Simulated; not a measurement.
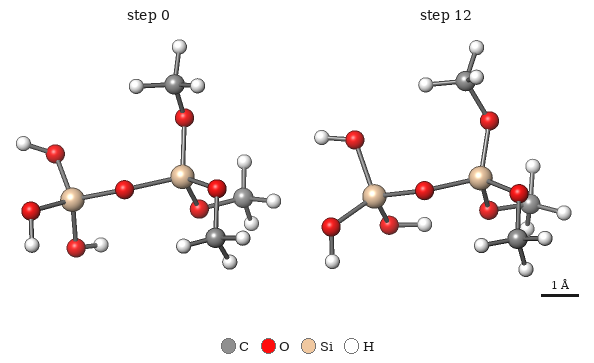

The structure of C₃H₁₂O₇Si₂ (coarse preliminary run) before (left) and after (right) a relaxation, at one scale.

Style: ball-and-stick. Shown face on.

The start comes from a force field.

Computed with RKS PBE-D4/def2-SVP. Settings: force threshold 0.03 eV/Å; at most 200 steps.

Describe what moved and what it gained.

The atom that moves furthest after the best rigid fit is an H atom (0.96 Å). Largest moves by element: H 0.96 Å, O 0.89 Å, C 0.37 Å, Si 0.21 Å. Some distances before and after: C–H 0.975 → 1.112 Å, C–O 1.356 → 1.424 Å, O–Si 1.632 → 1.685 Å, O–Si 1.616 → 1.665 Å. Among the angles between lasting bonds that change: O–Si–O 112.5° → 104.1°, Si–O–Si 137.1° → 129.4°, O–Si–O 106.5° → 114.0°. Among other motions, groups turn about O–Si by about 40°, O–Si by about 40°, O–Si by about 35°. Over 12 geometry steps the energy falls by 1.132 eV. The largest force component goes from 6.5 to 0.028 eV/Å. The run took about 70 s of wall time on a shared GPU.

Hardware: one NVIDIA H100 GPU, with 6 threads (processor not recorded). The GPU was shared with other jobs. The program was a development build.
